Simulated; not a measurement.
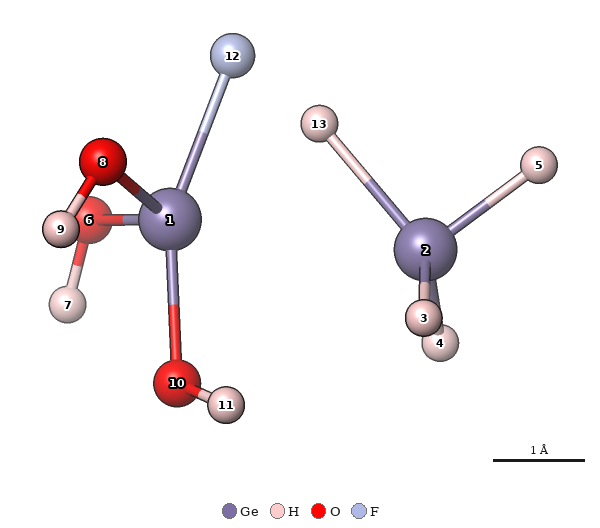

The input geometry (ball-and-stick view, seen at a tilt; atoms are numbered from 1 in the order of the input). Sticks mark near contacts. Bond lengths as drawn: F–Ge 1.97 Å, Ge–H 1.55 to 1.84 Å, Ge–O 1.78 to 1.82 Å and H–O 0.98 Å.

**Run report: Ge2H7O3F, molecular dynamics (part 1 of 3)**

The run: molecular dynamics of Ge2H7O3F. Method and program: RKS PBE/def2-SVP.

It belongs to a series of runs on one base structure; here: dynamics from the highest image of the converged band. Figures and captions count atoms from 1; the log counts them from 0 in places.

### Log
```
Engine: dft, aarch64-unknown-linux-gnu
Functional definition: PBE
  parameter kappa = 0.804
  parameter beta = 0.06672455060314922
  exchange = pbe_x(kappa = kappa, mu = beta*pi^2/3)
  correlation = pbe_c(beta = beta)
1685 factors; their error is unknown
mean field evaluation 1: about -121945.9478 eV, gradient 9.7e1 eV
mean field evaluation 2: about -121861.2489 eV, gradient 2.2e2 eV
mean field evaluation 4: about -121961.0769 eV, gradient 1.7e1 eV
mean field evaluation 8: about -121961.7483 eV, gradient 3.1e-1 eV
mean field evaluation 16: about -121961.6543 eV, gradient 1.6e-3 eV
mean field -121961.65427411 eV, -4482.0081259950 hartree, gradient 6.8e-5 eV, S^2 0.000000; 0 other end points of the search recorded, 0 dependent functions left out
the calculation of the forces begins
reference -121961.65431421 eV, -4482.0081274686 hartree; 52, 52 occupied and 103, 103 virtual orbitals, 1685 factors
md step     0: t =     0.00 fs  T =   300.0 K  F+E_penalty+E_count = -121961.65427411 eV  E_kin = 0.426558 eV  conserved = -121961.22771611 eV  (31 SCF iters)
these checks for a lower state are left out or cut short: starts, cluster_reference, orbital_swaps, neighbouring_geometries, increment
1685 factors; their error is unknown
mean field -121961.64890589 eV, -4482.0079287167 hartree, gradient 2.3e-5 eV, S^2 0.000000; 0 other end points of the search recorded, 0 dependent functions left out
the calculation of the forces begins
reference -121961.64894599 eV, -4482.0079301902 hartree; 52, 52 occupied and 103, 103 virtual orbitals, 1685 factors
md step     1: t =     0.50 fs  T =   296.3 K  F+E_penalty+E_count = -121961.64890589 eV  E_kin = 0.421231 eV  conserved = -121961.22767445 eV  (30 SCF iters)
[... from here on the SCF iterations and repeated set-up lines of each step are left out, up to the last step ...]
md step     2: t =     1.00 fs  T =   285.9 K  F+E_penalty+E_count = -121961.63399137 eV  E_kin = 0.406548 eV  conserved = -121961.22744370 eV  (30 SCF iters)
md step     3: t =     1.50 fs  T =   271.6 K  F+E_penalty+E_count = -121961.61332466 eV  E_kin = 0.386207 eV  conserved = -121961.22711788 eV  (30 SCF iters)
md step     4: t =     2.00 fs  T =   256.9 K  F+E_penalty+E_count = -121961.59208669 eV  E_kin = 0.365235 eV  conserved = -121961.22685152 eV  (30 SCF iters)
md step     5: t =     2.50 fs  T =   244.6 K  F+E_penalty+E_count = -121961.57449368 eV  E_kin = 0.347731 eV  conserved = -121961.22676244 eV  (30 SCF iters)
md step     6: t =     3.00 fs  T =   235.7 K  F+E_penalty+E_count = -121961.56200659 eV  E_kin = 0.335149 eV  conserved = -121961.22685712 eV  (30 SCF iters)
md step     7: t =     3.50 fs  T =   229.4 K  F+E_penalty+E_count = -121961.55321797 eV  E_kin = 0.326180 eV  conserved = -121961.22703844 eV  (31 SCF iters)
md step     8: t =     4.00 fs  T =   223.7 K  F+E_penalty+E_count = -121961.54529379 eV  E_kin = 0.318106 eV  conserved = -121961.22718755 eV  (31 SCF iters)
md step     9: t =     4.50 fs  T =   217.0 K  F+E_penalty+E_count = -121961.53579958 eV  E_kin = 0.308564 eV  conserved = -121961.22723541 eV  (31 SCF iters)
md step    10: t =     5.00 fs  T =   208.6 K  F+E_penalty+E_count = -121961.52382093 eV  E_kin = 0.296641 eV  conserved = -121961.22717952 eV  (31 SCF iters)
md step    11: t =     5.50 fs  T =   199.0 K  F+E_penalty+E_count = -121961.51007015 eV  E_kin = 0.283010 eV  conserved = -121961.22706036 eV  (31 SCF iters)
md step    12: t =     6.00 fs  T =   189.4 K  F+E_penalty+E_count = -121961.49628688 eV  E_kin = 0.269353 eV  conserved = -121961.22693379 eV  (31 SCF iters)
md step    13: t =     6.50 fs  T =   181.1 K  F+E_penalty+E_count = -121961.48436154 eV  E_kin = 0.257509 eV  conserved = -121961.22685227 eV  (31 SCF iters)
md step    14: t =     7.00 fs  T =   174.9 K  F+E_penalty+E_count = -121961.47549286 eV  E_kin = 0.248640 eV  conserved = -121961.22685328 eV  (31 SCF iters)
md step    15: t =     7.50 fs  T =   170.7 K  F+E_penalty+E_count = -121961.46959566 eV  E_kin = 0.242648 eV  conserved = -121961.22694732 eV  (32 SCF iters)
md step    16: t =     8.00 fs  T =   167.4 K  F+E_penalty+E_count = -121961.46516092 eV  E_kin = 0.238055 eV  conserved = -121961.22710556 eV  (32 SCF iters)
md step    17: t =     8.50 fs  T =   163.5 K  F+E_penalty+E_count = -121961.45973059 eV  E_kin = 0.232471 eV  conserved = -121961.22725994 eV  (32 SCF iters)
md step    18: t =     9.00 fs  T =   157.3 K  F+E_penalty+E_count = -121961.45096853 eV  E_kin = 0.223644 eV  conserved = -121961.22732440 eV  (32 SCF iters)
md step    19: t =     9.50 fs  T =   148.2 K  F+E_penalty+E_count = -121961.43799736 eV  E_kin = 0.210764 eV  conserved = -121961.22723341 eV  (32 SCF iters)
md step    20: t =    10.00 fs  T =   137.4 K  F+E_penalty+E_count = -121961.42236853 eV  E_kin = 0.195378 eV  conserved = -121961.22699073 eV  (31 SCF iters)
md step    21: t =    10.50 fs  T =   127.5 K  F+E_penalty+E_count = -121961.40794168 eV  E_kin = 0.181250 eV  conserved = -121961.22669146 eV  (30 SCF iters)
md step    22: t =    11.00 fs  T =   121.6 K  F+E_penalty+E_count = -121961.39938822 eV  E_kin = 0.172904 eV  conserved = -121961.22648379 eV  (31 SCF iters)
md step    23: t =    11.50 fs  T =   122.0 K  F+E_penalty+E_count = -121961.39995196 eV  E_kin = 0.173480 eV  conserved = -121961.22647162 eV  (31 SCF iters)
md step    24: t =    12.00 fs  T =   128.9 K  F+E_penalty+E_count = -121961.40986484 eV  E_kin = 0.183219 eV  conserved = -121961.22664579 eV  (31 SCF iters)
md step    25: t =    12.50 fs  T =   140.4 K  F+E_penalty+E_count = -121961.42647065 eV  E_kin = 0.199573 eV  conserved = -121961.22689780 eV  (32 SCF iters)
md step    26: t =    13.00 fs  T =   153.8 K  F+E_penalty+E_count = -121961.44585108 eV  E_kin = 0.218748 eV  conserved = -121961.22710344 eV  (32 SCF iters)
md step    27: t =    13.50 fs  T =   167.1 K  F+E_penalty+E_count = -121961.46472919 eV  E_kin = 0.237534 eV  conserved = -121961.22719564 eV  (31 SCF iters)
md step    28: t =    14.00 fs  T =   178.9 K  F+E_penalty+E_count = -121961.48155186 eV  E_kin = 0.254370 eV  conserved = -121961.22718218 eV  (31 SCF iters)
md step    29: t =    14.50 fs  T =   189.4 K  F+E_penalty+E_count = -121961.49646665 eV  E_kin = 0.269355 eV  conserved = -121961.22711133 eV  (32 SCF iters)
md step    30: t =    15.00 fs  T =   199.4 K  F+E_penalty+E_count = -121961.51058606 eV  E_kin = 0.283541 eV  conserved = -121961.22704555 eV  (31 SCF iters)
md step    31: t =    15.50 fs  T =   209.6 K  F+E_penalty+E_count = -121961.52501466 eV  E_kin = 0.297977 eV  conserved = -121961.22703747 eV  (31 SCF iters)
md step    32: t =    16.00 fs  T =   220.1 K  F+E_penalty+E_count = -121961.54000494 eV  E_kin = 0.312888 eV  conserved = -121961.22711718 eV  (30 SCF iters)
md step    33: t =    16.50 fs  T =   230.1 K  F+E_penalty+E_count = -121961.55446638 eV  E_kin = 0.327184 eV  conserved = -121961.22728282 eV  (30 SCF iters)
md step    34: t =    17.00 fs  T =   238.1 K  F+E_penalty+E_count = -121961.56600635 eV  E_kin = 0.338512 eV  conserved = -121961.22749424 eV  (31 SCF iters)
md step    35: t =    17.50 fs  T =   241.9 K  F+E_penalty+E_count = -121961.57160735 eV  E_kin = 0.343938 eV  conserved = -121961.22766901 eV  (30 SCF iters)
md step    36: t =    18.00 fs  T =   240.0 K  F+E_penalty+E_count = -121961.56889701 eV  E_kin = 0.341186 eV  conserved = -121961.22771131 eV  (30 SCF iters)
md step    37: t =    18.50 fs  T =   232.1 K  F+E_penalty+E_count = -121961.55761346 eV  E_kin = 0.330060 eV  conserved = -121961.22755353 eV  (31 SCF iters)
md step    38: t =    19.00 fs  T =   220.4 K  F+E_penalty+E_count = -121961.54058012 eV  E_kin = 0.313371 eV  conserved = -121961.22720938 eV  (31 SCF iters)
md step    39: t =    19.50 fs  T =   208.6 K  F+E_penalty+E_count = -121961.52341228 eV  E_kin = 0.296615 eV  conserved = -121961.22679728 eV  (31 SCF iters)
md step    40: t =    20.00 fs  T =   201.3 K  F+E_penalty+E_count = -121961.51265289 eV  E_kin = 0.286157 eV  conserved = -121961.22649598 eV  (31 SCF iters)
md step    41: t =    20.50 fs  T =   201.6 K  F+E_penalty+E_count = -121961.51303645 eV  E_kin = 0.286591 eV  conserved = -121961.22644523 eV  (31 SCF iters)
md step    42: t =    21.00 fs  T =   210.1 K  F+E_penalty+E_count = -121961.52539245 eV  E_kin = 0.298736 eV  conserved = -121961.22665672 eV  (32 SCF iters)
md step    43: t =    21.50 fs  T =   224.7 K  F+E_penalty+E_count = -121961.54645834 eV  E_kin = 0.319438 eV  conserved = -121961.22701989 eV  (31 SCF iters)
md step    44: t =    22.00 fs  T =   241.3 K  F+E_penalty+E_count = -121961.57054547 eV  E_kin = 0.343163 eV  conserved = -121961.22738255 eV  (32 SCF iters)
md step    45: t =    22.50 fs  T =   256.2 K  F+E_penalty+E_count = -121961.59187325 eV  E_kin = 0.364240 eV  conserved = -121961.22763325 eV  (32 SCF iters)
md step    46: t =    23.00 fs  T =   266.3 K  F+E_penalty+E_count = -121961.60633981 eV  E_kin = 0.378610 eV  conserved = -121961.22772993 eV  (32 SCF iters)
md step    47: t =    23.50 fs  T =   270.5 K  F+E_penalty+E_count = -121961.61223593 eV  E_kin = 0.384549 eV  conserved = -121961.22768730 eV  (32 SCF iters)
md step    48: t =    24.00 fs  T =   269.0 K  F+E_penalty+E_count = -121961.61005040 eV  E_kin = 0.382496 eV  conserved = -121961.22755456 eV  (32 SCF iters)
md step    49: t =    24.50 fs  T =   263.3 K  F+E_penalty+E_count = -121961.60171764 eV  E_kin = 0.374325 eV  conserved = -121961.22739275 eV  (32 SCF iters)
md step    50: t =    25.00 fs  T =   254.9 K  F+E_penalty+E_count = -121961.58964087 eV  E_kin = 0.362379 eV  conserved = -121961.22726164 eV  (31 SCF iters)
md step    51: t =    25.50 fs  T =   245.2 K  F+E_penalty+E_count = -121961.57576759 eV  E_kin = 0.348569 eV  conserved = -121961.22719817 eV  (32 SCF iters)
md step    52: t =    26.00 fs  T =   234.8 K  F+E_penalty+E_count = -121961.56103455 eV  E_kin = 0.333835 eV  conserved = -121961.22719991 eV  (32 SCF iters)
md step    53: t =    26.50 fs  T =   223.8 K  F+E_penalty+E_count = -121961.54544216 eV  E_kin = 0.318225 eV  conserved = -121961.22721732 eV  (32 SCF iters)
md step    54: t =    27.00 fs  T =   212.2 K  F+E_penalty+E_count = -121961.52883105 eV  E_kin = 0.301656 eV  conserved = -121961.22717550 eV  (32 SCF iters)
md step    55: t =    27.50 fs  T =   200.5 K  F+E_penalty+E_count = -121961.51204582 eV  E_kin = 0.285034 eV  conserved = -121961.22701159 eV  (31 SCF iters)
md step    56: t =    28.00 fs  T =   190.7 K  F+E_penalty+E_count = -121961.49782959 eV  E_kin = 0.271099 eV  conserved = -121961.22673048 eV  (31 SCF iters)
md step    57: t =    28.50 fs  T =   185.8 K  F+E_penalty+E_count = -121961.49065654 eV  E_kin = 0.264224 eV  conserved = -121961.22643233 eV  (32 SCF iters)
md step    58: t =    29.00 fs  T =   189.1 K  F+E_penalty+E_count = -121961.49517212 eV  E_kin = 0.268905 eV  conserved = -121961.22626747 eV  (32 SCF iters)
md step    59: t =    29.50 fs  T =   202.2 K  F+E_penalty+E_count = -121961.51391138 eV  E_kin = 0.287571 eV  conserved = -121961.22634047 eV  (31 SCF iters)
md step    60: t =    30.00 fs  T =   224.4 K  F+E_penalty+E_count = -121961.54572964 eV  E_kin = 0.319098 eV  conserved = -121961.22663169 eV  (32 SCF iters)
md step    61: t =    30.50 fs  T =   252.5 K  F+E_penalty+E_count = -121961.58606953 eV  E_kin = 0.359048 eV  conserved = -121961.22702132 eV  (31 SCF iters)
md step    62: t =    31.00 fs  T =   282.3 K  F+E_penalty+E_count = -121961.62881282 eV  E_kin = 0.401448 eV  conserved = -121961.22736499 eV  (32 SCF iters)
md step    63: t =    31.50 fs  T =   310.1 K  F+E_penalty+E_count = -121961.66848914 eV  E_kin = 0.440913 eV  conserved = -121961.22757626 eV  (32 SCF iters)
md step    64: t =    32.00 fs  T =   333.4 K  F+E_penalty+E_count = -121961.70167828 eV  E_kin = 0.474039 eV  conserved = -121961.22763942 eV  (30 SCF iters)
md step    65: t =    32.50 fs  T =   351.5 K  F+E_penalty+E_count = -121961.72732624 eV  E_kin = 0.499742 eV  conserved = -121961.22758450 eV  (31 SCF iters)
md step    66: t =    33.00 fs  T =   364.9 K  F+E_penalty+E_count = -121961.74630614 eV  E_kin = 0.518847 eV  conserved = -121961.22745879 eV  (31 SCF iters)
md step    67: t =    33.50 fs  T =   375.1 K  F+E_penalty+E_count = -121961.76066341 eV  E_kin = 0.533354 eV  conserved = -121961.22730957 eV  (31 SCF iters)
md step    68: t =    34.00 fs  T =   383.8 K  F+E_penalty+E_count = -121961.77283197 eV  E_kin = 0.545656 eV  conserved = -121961.22717635 eV  (31 SCF iters)
md step    69: t =    34.50 fs  T =   392.4 K  F+E_penalty+E_count = -121961.78497972 eV  E_kin = 0.557895 eV  conserved = -121961.22708476 eV  (31 SCF iters)
md step    70: t =    35.00 fs  T =   402.0 K  F+E_penalty+E_count = -121961.79860813 eV  E_kin = 0.571568 eV  conserved = -121961.22704049 eV  (31 SCF iters)
md step    71: t =    35.50 fs  T =   413.2 K  F+E_penalty+E_count = -121961.81450038 eV  E_kin = 0.587476 eV  conserved = -121961.22702405 eV  (31 SCF iters)
md step    72: t =    36.00 fs  T =   426.2 K  F+E_penalty+E_count = -121961.83304002 eV  E_kin = 0.606037 eV  conserved = -121961.22700338 eV  (30 SCF iters)
md step    73: t =    36.50 fs  T =   441.5 K  F+E_penalty+E_count = -121961.85472842 eV  E_kin = 0.627776 eV  conserved = -121961.22695204 eV  (30 SCF iters)
md step    74: t =    37.00 fs  T =   459.7 K  F+E_penalty+E_count = -121961.88055513 eV  E_kin = 0.653673 eV  conserved = -121961.22688243 eV  (31 SCF iters)
md step    75: t =    37.50 fs  T =   481.7 K  F+E_penalty+E_count = -121961.91175356 eV  E_kin = 0.684895 eV  conserved = -121961.22685882 eV  (31 SCF iters)
md step    76: t =    38.00 fs  T =   507.6 K  F+E_penalty+E_count = -121961.94876639 eV  E_kin = 0.721800 eV  conserved = -121961.22696617 eV  (31 SCF iters)
md step    77: t =    38.50 fs  T =   536.4 K  F+E_penalty+E_count = -121961.98993687 eV  E_kin = 0.762697 eV  conserved = -121961.22723998 eV  (30 SCF iters)
md step    78: t =    39.00 fs  T =   565.0 K  F+E_penalty+E_count = -121962.03100070 eV  E_kin = 0.803389 eV  conserved = -121961.22761185 eV  (30 SCF iters)
md step    79: t =    39.50 fs  T =   589.5 K  F+E_penalty+E_count = -121962.06611557 eV  E_kin = 0.838173 eV  conserved = -121961.22794224 eV  (31 SCF iters)
md step    80: t =    40.00 fs  T =   606.2 K  F+E_penalty+E_count = -121962.08997964 eV  E_kin = 0.861874 eV  conserved = -121961.22810555 eV  (30 SCF iters)
md step    81: t =    40.50 fs  T =   613.1 K  F+E_penalty+E_count = -121962.09979026 eV  E_kin = 0.871736 eV  conserved = -121961.22805408 eV  (29 SCF iters)
md step    82: t =    41.00 fs  T =   610.6 K  F+E_penalty+E_count = -121962.09606007 eV  E_kin = 0.868239 eV  conserved = -121961.22782092 eV  (30 SCF iters)
md step    83: t =    41.50 fs  T =   601.1 K  F+E_penalty+E_count = -121962.08217392 eV  E_kin = 0.854686 eV  conserved = -121961.22748821 eV  (29 SCF iters)
md step    84: t =    42.00 fs  T =   588.0 K  F+E_penalty+E_count = -121962.06315614 eV  E_kin = 0.836006 eV  conserved = -121961.22715005 eV  (29 SCF iters)
md step    85: t =    42.50 fs  T =   574.8 K  F+E_penalty+E_count = -121962.04421185 eV  E_kin = 0.817328 eV  conserved = -121961.22688406 eV  (29 SCF iters)
md step    86: t =    43.00 fs  T =   564.6 K  F+E_penalty+E_count = -121962.02946086 eV  E_kin = 0.802716 eV  conserved = -121961.22674505 eV  (29 SCF iters)
md step    87: t =    43.50 fs  T =   558.7 K  F+E_penalty+E_count = -121962.02109420 eV  E_kin = 0.794350 eV  conserved = -121961.22674448 eV  (30 SCF iters)
md step    88: t =    44.00 fs  T =   557.2 K  F+E_penalty+E_count = -121962.01916880 eV  E_kin = 0.792315 eV  conserved = -121961.22685357 eV  (29 SCF iters)
md step    89: t =    44.50 fs  T =   559.2 K  F+E_penalty+E_count = -121962.02208705 eV  E_kin = 0.795084 eV  conserved = -121961.22700257 eV  (29 SCF iters)
md step    90: t =    45.00 fs  T =   563.0 K  F+E_penalty+E_count = -121962.02768292 eV  E_kin = 0.800577 eV  conserved = -121961.22710544 eV  (32 SCF iters)
md step    91: t =    45.50 fs  T =   567.9 K  F+E_penalty+E_count = -121962.03453872 eV  E_kin = 0.807439 eV  conserved = -121961.22709959 eV  (32 SCF iters)
md step    92: t =    46.00 fs  T =   573.8 K  F+E_penalty+E_count = -121962.04291250 eV  E_kin = 0.815924 eV  conserved = -121961.22698861 eV  (31 SCF iters)
md step    93: t =    46.50 fs  T =   582.2 K  F+E_penalty+E_count = -121962.05461921 eV  E_kin = 0.827758 eV  conserved = -121961.22686139 eV  (32 SCF iters)
md step    94: t =    47.00 fs  T =   594.1 K  F+E_penalty+E_count = -121962.07163900 eV  E_kin = 0.844788 eV  conserved = -121961.22685126 eV  (32 SCF iters)
md step    95: t =    47.50 fs  T =   609.8 K  F+E_penalty+E_count = -121962.09412893 eV  E_kin = 0.867089 eV  conserved = -121961.22703970 eV  (32 SCF iters)
md step    96: t =    48.00 fs  T =   627.2 K  F+E_penalty+E_count = -121962.11922937 eV  E_kin = 0.891843 eV  conserved = -121961.22738645 eV  (32 SCF iters)
```

Cost: the PBE/def2-SVP dynamics run behind this (13 atoms in its input) took 7.2 min of wall time on 4 threads of Arm Neoverse V2, with a peak memory of 0.25 GiB. Command: `dft run input.yaml --threads 4 --pin off --max-ram 5120MiB --backend cpu --events-out ev --progress --plain --runs-dir out`. The host was shared, so the time is rough. The program was a development build.
